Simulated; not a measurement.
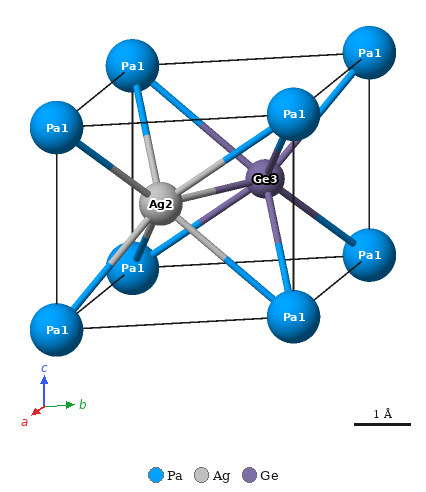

The input geometry (ball-and-stick view of the cell of the calculation, seen slightly off an axis; atoms are numbered from 1 in the order of the input).

## Run report: PaAgGe, single-point calculation (part 1 of 2)

PaAgGe (P-6m2, 3 atoms in the cell), computed with DFT, PBEsol, plane waves, PAW, spin-polarised.

The structure was built on a prototype by a generator; it need not be a known phase. Figures and captions count atoms from 1; the log counts them from 0 in places.

**The input**
```yaml
crystal:
  lattice:
    - [4.340890772428, 0.0, 0.0]
    - [-2.170445386214, 3.759321683976, 0.0]
    - [0.0, 0.0, 3.7686318412]
  atoms:
    - { symbol: Pa, position: [0.0, 0.0, 0.0], spin: 2.0 }
    - { symbol: Ag, position: [0.6666666666667, 0.3333333333333, 0.5] }
    - { symbol: Ge, position: [0.3333333333333, 0.6666666666667, 0.5] }
basis:
  ecutwfc: 420
  ecutrho_ratio: 4
kpoints:
  mp_grid: { grid: [8, 8, 8] }
hamiltonian:
  xc: pbesol
scf:
  occupations: { method: gaussian, width: 0.05 }
  eigensolver: { kind: davidson }
output:
  forces: true
  stress: true
  write_density: true
  write_potential: true
  elf: true
  volumetric_format: npy
magnetization:
  spin_polarized: true
```

Run on 4 threads of Arm Neoverse N1, 16 GiB of memory available, shared host.

Launch command:
```bash
dft run input.yaml --threads 4 --pin off --max-ram 4096MiB --backend cpu --events-out ev --progress --plain --runs-dir out
```

**Log**
```
band count auto-derived: 33 (N_el = 46.0; filled up to band 23; 29 by the electrons, moments and atoms)
Engine: dft, aarch64-unknown-linux-gnu
Pseudopotentials: kind: paw
Pseudopotential: Pa, paw, valence charge 13, recommended cutoff 420 eV (normal), Pa.paw
Pseudopotential: Ag, paw, valence charge 19, recommended cutoff 420 eV (normal), Ag.paw
Pseudopotential: Ge, paw, valence charge 14, recommended cutoff 420 eV (normal), Ge.paw
Functional definition: PBEsol
  exchange = pbesol_x
  correlation = pbesol_c
Crystal: 3 atoms, lattice volume = 61.500 Å³
Basis set: ecut = 420 eV, 1195 PW (Γ), exchange–correlation on 60×60×54 points (8 copies of the dense FFT grid, shifted against one another)
Bands: 33, of which v1, the nominal top of the filled ones, is band 23 counted from 1 (22 counted from 0)
Symmetry: 12 space group operations
Space group: P-6m2 (ITA 187), of the structure as read, at distance tolerance 3.9e-5 Å
Magnetic group: BNS 187.209 (UNI 1439), of the structure as read, at distance tolerance 3.9e-5 Å
k-points: 50 of 512 (time reversal used)
Non-local potential: Pa, projectors of the file, l = 0: 3, l = 1: 2, l = 2: 2, l = 3: 3
Non-local potential: Ag, projectors of the file, l = 0: 3, l = 1: 2, l = 2: 2, l = 3: 1
Non-local potential: Ge, projectors of the file, l = 0: 2, l = 1: 2, l = 2: 3, l = 3: 1
PAW form: soft (Blöchl's): semilocal exchange-correlation on the pseudo side does not see the compensation charge
PAW frozen core: Pa, regenerated for the run's functional, and the local potential with it (the file was generated under x = pbe(κ = 0.804, μ = 0.2195149727645171), c = pbe(β = 0.06672455060314922))
PAW frozen core: Ag, regenerated for the run's functional, and the local potential with it (the file was generated under x = pbe(κ = 0.804, μ = 0.2195149727645171), c = pbe(β = 0.06672455060314922))
PAW frozen core: Ge, regenerated for the run's functional, and the local potential with it (the file was generated under x = pbe(κ = 0.804, μ = 0.2195149727645171), c = pbe(β = 0.06672455060314922))
PAW one-centre angular grid: Pa, 590 points (default); XC on 64 Gauss nodes
PAW one-centre angular grid: Ag, 590 points (default); XC on 64 Gauss nodes
PAW one-centre angular grid: Ge, 590 points (default); XC on 64 Gauss nodes
Initial density: superposition of atomic densities (chi_scale 0.1, normalization cell)
Starting moments: Σ|m| = 2 μB on 1 of 3 sites
Initial wavefunctions: pseudopotential atomic-orbital guess
Functional: x = pbesol(κ = 0.804, μ = 0.12345679012345678), c = pbesol(β = 0.046)
iter 1 solved again at ethr=2.10e-2 eV; its pass at ethr=1.00e-1 eV (dr2=9.64e0 eV) is discarded
SCF iter   1: F=—  HF=-25244.979744 eV  |F-HF|=—  |Δ(HF+E_count)|=         —  Δρ=6.94e-2 (↑6.94e-2 ↓6.01e-2)  dr2=9.57e0  dr2_m=7.09e-1  M=0.349 μB ∫|m|=0.476 μB  β_m=0.30  ethr=2.10e-2  ⟨swp⟩=2.0  Hψ=14983  notcnv=0
Mixer restart at iter 1: flushing history
preconditioner: auto → Kerker (q_TF=auto, 2.599 Å⁻¹)  [metal: Δε(μ)=0.011 eV  Ē_g=13.642 eV  σ=0.050 eV  W_gap=0.12  n_scr=20 (ndim 8)  ℏωp=28.4 eV  f_vac=0.000  D(μ)=4.30/eV (n_scr^D=46)]
spin=Collinear: Kerker preconditioning applied to the charge; magnetization (m = ρ↑ − ρ↓) channel mixes plain (no charge-response kernel on spin).
SCF iter   2: F=—  HF=-25243.485858 eV  |F-HF|=—  |Δ(HF+E_count)|=    1.49e0  Δρ=3.94e-2 (↑3.94e-2 ↓2.91e-2)  dr2=1.89e0  dr2_m=3.78e-1  M=0.297 μB ∫|m|=0.388 μB  β_m=0.42  ethr=2.08e-2  ⟨swp⟩=2.5  Hψ=6662  notcnv=0
SCF iter   3: F=—  HF=-25243.149988 eV  |F-HF|=—  |Δ(HF+E_count)|=   3.36e-1  Δρ=1.88e-2 (↑1.88e-2 ↓1.16e-2)  dr2=2.01e-1  dr2_m=9.66e-2  M=0.138 μB ∫|m|=0.199 μB  β_m=0.68  ethr=4.11e-3  ⟨swp⟩=3.2  Hψ=7403  notcnv=0  defer=3
iter 4 solved again at ethr=1.03e-5 eV; its pass at ethr=4.37e-4 eV (dr2=4.75e-3 eV) is discarded
SCF iter   4: F=—  HF=-25243.103468 eV  |F-HF|=—  |Δ(HF+E_count)|=   4.65e-2  Δρ=2.06e-3 (↑2.06e-3 ↓1.57e-3)  dr2=4.85e-3  dr2_m=3.54e-4  M=0.016 μB ∫|m|=0.031 μB  β_m=0.68  ethr=1.03e-5  ⟨swp⟩=2.9  Hψ=15428  notcnv=0  defer=1
SCF iter   5: F=—  HF=-25243.105250 eV  |F-HF|=—  |Δ(HF+E_count)|=   1.78e-3  Δρ=1.11e-3 (↑1.11e-3 ↓9.30e-4)  dr2=1.55e-3  dr2_m=6.43e-5  M=0.010 μB ∫|m|=0.020 μB  β_m=0.80  ethr=1.03e-5  ⟨swp⟩=3.0  Hψ=7349  notcnv=0
SCF iter   6: F=—  HF=-25243.109056 eV  |F-HF|=—  |Δ(HF+E_count)|=   3.81e-3  Δρ=8.10e-4 (↑6.31e-4 ↓8.10e-4)  dr2=1.46e-3  dr2_m=2.38e-5  M=0.006 μB ∫|m|=0.011 μB  β_m=0.90  ethr=3.37e-6  ⟨swp⟩=3.2  Hψ=7708  notcnv=0
SCF iter   7: F=—  HF=-25243.111724 eV  |F-HF|=—  |Δ(HF+E_count)|=   2.67e-3  Δρ=4.41e-4 (↑4.27e-4 ↓4.41e-4)  dr2=7.12e-4  dr2_m=1.60e-6  M=0.002 μB ∫|m|=0.004 μB  β_m=0.95  ethr=3.18e-6  ⟨swp⟩=4.2  Hψ=8610  notcnv=0
SCF iter   8: F=—  HF=-25243.112126 eV  |F-HF|=—  |Δ(HF+E_count)|=   4.01e-4  Δρ=7.57e-5 (↑7.52e-5 ↓7.57e-5)  dr2=1.41e-5  dr2_m=2.64e-7  M=-0.000 μB ∫|m|=0.000 μB  β_m=0.97  ethr=1.55e-6  ⟨swp⟩=4.5  Hψ=9097  notcnv=0
SCF iter   9: F=—  HF=-25243.112175 eV  |F-HF|=—  |Δ(HF+E_count)|=   4.94e-5  Δρ=3.45e-5 (↑2.10e-5 ↓3.45e-5)  dr2=2.30e-6  dr2_m=6.40e-8  M=0.000 μB ∫|m|=0.000 μB  β_m=0.99  ethr=3.06e-8  ⟨swp⟩=4.8  Hψ=8027  notcnv=0
SCF iter  10: F=—  HF=-25243.112180 eV  |F-HF|=—  |Δ(HF+E_count)|=   5.32e-6  Δρ=6.53e-6 (↑6.53e-6 ↓6.02e-6)  dr2=1.67e-7  dr2_m=1.93e-9  M=0.000 μB ∫|m|=0.000 μB  β_m=0.99  ethr=5.00e-9  ⟨swp⟩=4.9  Hψ=7840  notcnv=0
SCF iter  11: F=—  HF=-25243.112180 eV  |F-HF|=—  |Δ(HF+E_count)|=   2.28e-8  Δρ=2.67e-6 (↑2.67e-6 ↓2.58e-6)  dr2=1.85e-8  dr2_m=5.77e-11  M=-0.000 μB ∫|m|=0.000 μB  β_m=1.00  ethr=3.64e-10  ⟨swp⟩=3.3  Hψ=7201  notcnv=0
SCF iter  12: F=-25243.112180 eV  HF=-25243.112180 eV  |F-HF|=2.56e-9  |Δ(HF+E_count)|=   1.38e-8  Δρ=1.09e-6 (↑1.09e-6 ↓1.07e-6)  dr2=3.36e-9  dr2_m=6.40e-12  M=0.000 μB ∫|m|=0.000 μB  ethr=4.02e-11  ⟨swp⟩=4.6  Hψ=7692  notcnv=0
SCF 1 converged in 12 iterations: F = -25243.112180 eV  dr2 = 3.36e-9
  Residual-converged pass: ⟨swp⟩=5.0  Hψ=11939  notcnv=0  max |occ|·‖R‖ = 9.2e-9 eV (tolerance 1.0e-8 eV)  dr2=3.38e-9  dr2_m=6.20e-12  dr2_onsite=6.98e-10  max |Δocc| = 2.3e-9
  greatest PAW one-centre occupation: 1.001 electrons in one spin orbital (limit 2), on the Ag atom at site 1 (counted from 0), in its partial waves of l = 0
```

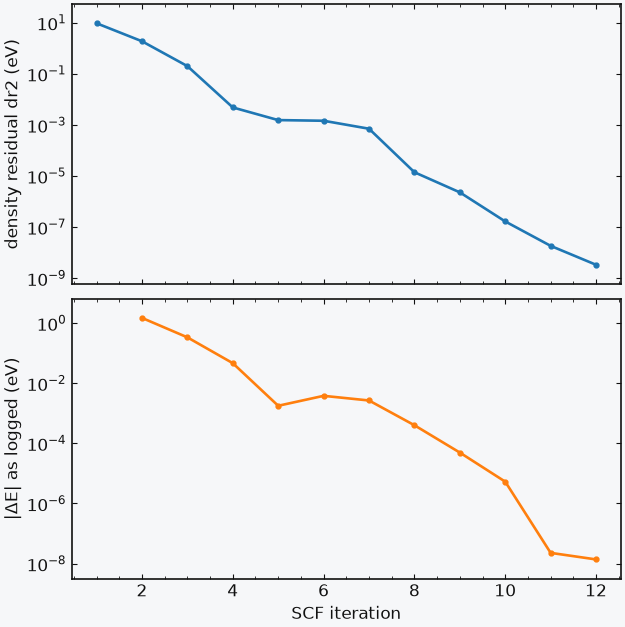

Convergence of the self-consistent field: density residual dr2 and size of the energy change against the SCF iteration. The residual falls at every step.

```
WARN: the starting moments were not kept: the SCF closed with an absolute magnetisation of 5.8e-6 μB, where they sum to 2 μB in size (1 site). That is at most 0.1 of that sum. Measured as dr2_m measures the in/out step, that magnetisation stands 3.9e-12 eV from none, at or under the dr2_threshold of 1.0e-7 eV: it is no larger than a step whose dr2_m would equal this threshold. The system may hold no moment; this SCF shows only that its start led to no more than that. To try another start: raise the starting moments (crystal.atoms[].spin, magnetization.per_species, magnetization.initial_magnetization, or on a non-collinear deck that types none of these the spinor_matrix: blocks that start its atoms; where the total moment is fixed, keep their sum and leave initial_magnetization as it is; typed ones take the place of any that the run laid by itself, positive ones on a crystal's lanthanoids without a Hubbard term where scf.initial_density.shell_occupations: [] is typed) or, if the notice of its spin-set hold's release reads "site moments contracting" or "site moments show no strong build", lengthen the hold (scf.mixing.spin_hold: { on: { confirm: 4 } }). Each may lead to a state that holds a moment. A second SCF, from the converged charge density, with the starting moments and any scf.initial_density.shell_occupations laid on it anew, would have followed, and was not run: the deck does not ask for one (magnetization.retry_lost_moments is false, the default). To let it run, set magnetization.retry_lost_moments: true and run the deck again, where that key's refused combinations let it; where memory then withholds it, that run's warning says so.
SCF converged after 12 iterations
Magnetization: 0.0000 μB (23.0000 up, 23.0000 down)
Absolute magnetization: 0.0000 μB (∫|ρ↑−ρ↓|, with the PAW one-centre terms)
Spin contamination: 0.0000 ħ² per cell (⟨S²⟩ above its minimum at these occupations)
Per-site moments (μB) at R_I (Å): [(1.383055900891005e-6, 1.2934198730704474), (3.177003218767509e-7, 1.0338134630934142), (3.6544272260126684e-8, 1.0338134630934142)]
Free energy (F): -25243.112180 eV
Harris-Foulkes:  -25243.112180 eV  (|F-HF|=2.56e-9)
Internal energy: -25243.109947 eV  (E = F + TS)
E sigma→0 (E₀):  -25243.111064 eV
Entropy (-TS):   -0.002233 eV (-0.744 meV/atom)
Fermi energy:    16.573720 eV
--- Per-component energies (eV) ---
  E_band       = -296.590210
  E_kinetic    = 886.703174
  E_local      = -5286.395110  (includes V_loc(G=0)·N_el)
  E_nonlocal   = 690.981774
  E_hartree    = 2357.805961
  E_xc         = -494.441083
  E_vxc        = -480.187388  (∫ρ·V_xc dr)
  E_paw        = -18091.782686  (= ΣΔE_a)
  E_vpaw       = -823.307939  (= ΣTr[D̂ρ^β])
  E_aug_tail   = 0.000601  (compensation charges beyond the density's cutoff)
  E_ewald      = -5307.381016
  E_core_change = 1.398438  (= ΣΔE_core)
  E_smearing   = -0.002233  (= −TS)
  E_closure    = -0.000000  (closes the sum)
  Σ components = -25243.112180   (vs F -25243.112180, Δ=0.00e0)
--- Forces (eV/Å), atoms counted from 1 ---
  atom   1  Pa     0.00000000    -0.00000000     0.00000000
  atom   2  Ag     0.00000000     0.00000000     0.00000000
  atom   3  Ge    -0.00000000    -0.00000000     0.00000000
  max |Σ_I F_I| component: 1.67e-16 eV/Å
--- Stress (GPa, compression-positive) ---
        0.131376       0.000000      -0.000000
        0.000000       0.131376      -0.000000
       -0.000000      -0.000000       0.003788
  P = ⅓ Tr σ = 0.0888 GPa (0.888 kbar)
--- Band table (eV; the first three rows and the last of 100) ---
  k-point 0 ↑: bands = ["-76.6135", "-40.1456", "-40.1456", "-39.9828", "-25.8938", "-7.6426", "-7.6426", "-7.5880", "-7.5880", "-7.5779", "-2.2444", "-2.2444", "-2.0120", "5.9865", "10.1561", "10.1561", "10.5722", "10.9415", "10.9415", "15.0712", "15.0712", "15.3002", "16.2137", "16.5592", "16.8334", "16.8334", "17.1432", "17.1432", "17.2839", "18.9731", "19.1923", "19.9838", "19.9838"]
```

The run behind this (3 atoms in its input) took 24 s (wall time) on 4 threads of Arm Neoverse N1. The machine was shared, so the time is rough. The program was a development build.
